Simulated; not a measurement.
# CH4AlFS2: energies of removing a hydrogen from a Python script

Wanted for CH4AlFS2: energies of removing a hydrogen.

All numbers are computed with an electronic-structure code through its Python package. Level of theory: PBE0/cc-pVDZ.

## Step 1: The structure

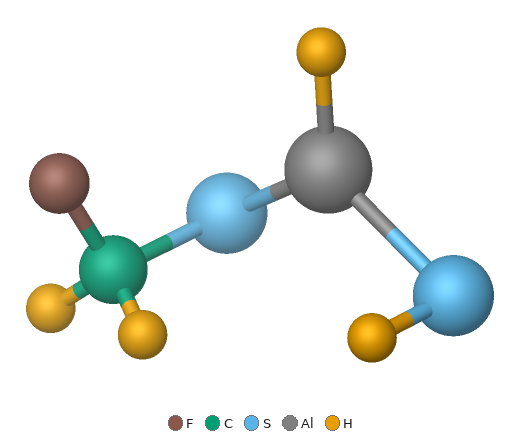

The starting structure, viewed from a chosen angle; fluorine brown, carbon teal, sulfur blue, aluminium grey, hydrogen amber.

No structure file is read: the coordinates are typed or built in the script.

## Step 2: The code

Contents of bde_ch4alfs2.py:

```python
"""Cost of removing each kind of hydrogen from CH4AlFS2, fragments frozen."""

import dft


def total_energy(molecule, charge=0, unpaired=0):
    calc = (
        molecule.calculation()
        .basis(gaussian="cc-pVDZ")
        .functional("pbe0")
    )
    if charge:
        calc = calc.charge(charge)
    if unpaired:
        calc = calc.spin("collinear", total=unpaired)
    report = calc.run(threads=1).report
    if report["published_state_doubts"]:
        print("  doubts:", report["published_state_doubts"])
    return report["free_energy_ev"]

def without(molecule, index):
    rest = dft.Crystal.molecule()
    for i, site in enumerate(molecule.cartesian_sites):
        if i != index:
            rest = rest.atom(site.symbol, site.position_ang)
    return rest


def main() -> None:
    mol = (
        dft.Crystal.molecule()
        .atom("F", (2.046, -0.4211, 0.6638))
        .atom("C", (1.5155, 0.2137, -0.5029))
        .atom("S", (0.3753, -0.9277, -1.3911))
        .atom("Al", (-1.1567, -0.8875, 0.1998))
        .atom("S", (-2.8448, 0.6812, 0.1035))
        .atom("H", (2.3764, 0.4743, -1.1643))
        .atom("H", (1.0151, 1.1609, -0.2472))
        .atom("H", (-1.1686, -1.9385, 1.393))
        .atom("H", (-2.0698, 1.5985, 0.9283))
    )

    whole = total_energy(mol, 0)
    hydrogen = total_energy(dft.Crystal.molecule().atom("H", (0, 0, 0)), 0, 1)
    print(f"E(molecule) = {whole:.5f} eV, E(H) = {hydrogen:.5f} eV")
    for index in [6, 7, 8]:
        radical = total_energy(without(mol, index), 0, 1)
        print(f"H{index}: homolysis {(radical + hydrogen - whole):.3f} eV")


if __name__ == "__main__":
    main()
```

## Step 3: What the engine is handed

The engine receives this input (first run):

```yaml
crystal:
  periodic: [false, false, false]
  atoms:
    - { symbol: F, position_ang: [2.046, -0.4211, 0.6638] }
    - { symbol: C, position_ang: [1.5155, 0.2137, -0.5029] }
    - { symbol: S, position_ang: [0.3753, -0.9277, -1.3911] }
    - { symbol: Al, position_ang: [-1.1567, -0.8875, 0.1998] }
    - { symbol: S, position_ang: [-2.8448, 0.6812, 0.1035] }
    - { symbol: H, position_ang: [2.3764, 0.4743, -1.1643] }
    - { symbol: H, position_ang: [1.0151, 1.1609, -0.2472] }
    - { symbol: H, position_ang: [-1.1686, -1.9385, 1.393] }
    - { symbol: H, position_ang: [-2.0698, 1.5985, 0.9283] }
basis:
  gaussian:
    orbitals: cc-pVDZ
hamiltonian:
  xc: pbe0
```

## Step 4: Running it

Started as:

```bash
$ python bde_ch4alfs2.py
```

Standard output:

```text
E(molecule) = -32073.56520 eV, E(H) = -13.61358 eV
H6: homolysis 4.396 eV
H7: homolysis 3.366 eV
H8: homolysis 3.495 eV
```

It took 41 s on 1 thread of Arm Neoverse V2, shared host; peak memory 0.39 GiB.

## Step 5: What changed from run to run

The engine's inputs for some of the other runs:

Run 3, against run 1:

```diff
@@ -10 +9,0 @@
-    - { symbol: H, position_ang: [1.0151, 1.1609, -0.2472] }
@@ -17,0 +17,3 @@
+magnetization:
+  spin_polarized: true
+  initial_magnetization: 1.0
```

Run 4, against run 1:

```diff
@@ -11 +10,0 @@
-    - { symbol: H, position_ang: [-1.1686, -1.9385, 1.393] }
@@ -17,0 +17,3 @@
+magnetization:
+  spin_polarized: true
+  initial_magnetization: 1.0
```

Run 5, against run 1:

```diff
@@ -12 +11,0 @@
-    - { symbol: H, position_ang: [-2.0698, 1.5985, 0.9283] }
@@ -17,0 +17,3 @@
+magnetization:
+  spin_polarized: true
+  initial_magnetization: 1.0
```

## Step 6: What the script built

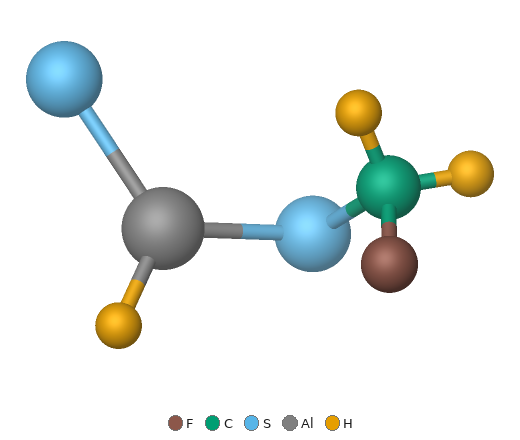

The system of run 5 as the script built it (8 atoms; fluorine brown, carbon teal, sulfur blue, aluminium grey, hydrogen amber).

## Step 7: The engine's runs

The 5 runs, in the order started:

| run | system | unpaired or total moment | energy (eV) | <S²> | SCF cycles | CPU time (s) |
| --- | --- | --- | --- | --- | --- | --- |
| 1 | CH4AlFS2 | not set | -32073.5652 | 0.00 | 18 | 4.6 |
| 2 | H | 1 | -13.6136 | 0.75 | 6 | 0.03 |
| 3 | CH3AlFS2 | 1 | -32055.5560 | 0.75 | 21 | 8.2 |
| 4 | CH3AlFS2 | 1 | -32056.5856 | 0.75 | 22 | 8.7 |
| 5 | CH3AlFS2 | 1 | -32056.4566 | 0.75 | 49 | 19 |

Totals carry meaning only in balanced differences at one level of theory.

## Step 8: What came out

```
                                              quantity                          value
weakest bond to hydrogen among those tried (homolysis)  H7 (counted from 0), 3.366 eV
                                         runs compared                              5
```

**Reading.** Atoms are numbered as in the script, from 0. The fragments aren't relaxed and zero-point energy is left out, so these aren't bond dissociation enthalpies. All 5 runs converged, in 6 to 49 cycles. The geometry is a force-field or estimated start, not a minimum of this method, and the basis set is short of its limit. All parts are taken at fixed geometry, without zero-point energy.
